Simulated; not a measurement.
# Infrared spectrum of LiBeH₃ from first principles

LiBeH₃ in the cubic space group Pm3̄m, a = 3.156 Å. Zone-centre modes computed with PBEsol by linear response, at the computed lattice constants. Each line is drawn with a width of 12 cm⁻¹, chosen for the plot; the lines are those of transverse modes, and the longitudinal ones of polar modes lie higher.

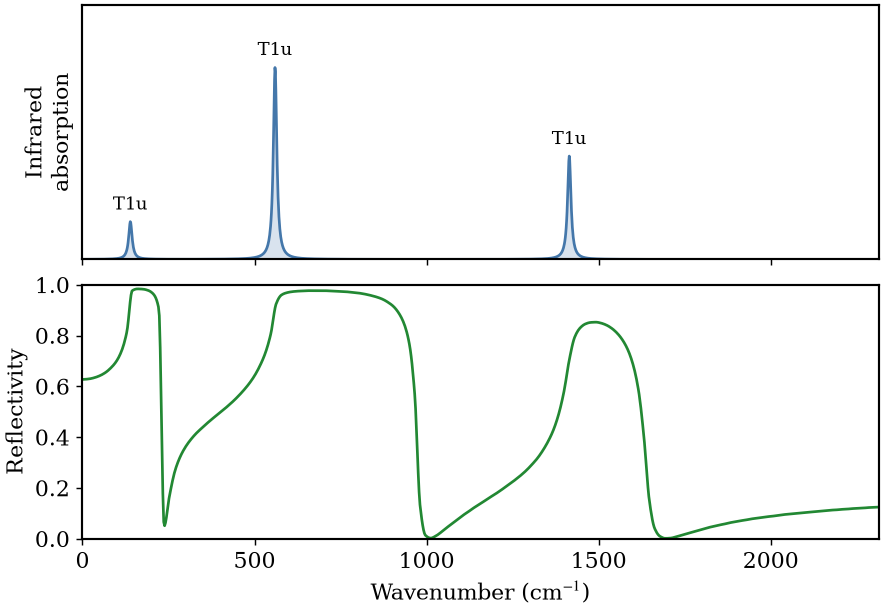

Of the 15 modes at the zone centre three are acoustic. The other 12 lie at four frequencies. The strongest infrared line is the T1u one at 559.7 cm⁻¹. The vibrations raise the dielectric constant from 6.37 (electrons alone) to 74.5. More than 80 % of the light is reflected from about 125 to 225 cm⁻¹, from about 545 to 945 cm⁻¹ and from about 1435 to 1560 cm⁻¹: reststrahlen bands. The reflectivity treats each mode as an oscillator whose damping is assumed to be 2 % of its frequency.

This is a hypothetical crystal: its structure was drawn up for calculations, not measured.

The run (DFPT phonons, PBEsol, LiBeH3, 5 atoms, k-mesh 8×8×8, cutoff 420 eV) took 7.8 s on 4 threads of Intel Xeon Platinum 8259CL at 2.50GHz (Skylake/Cascade Lake), shared host.
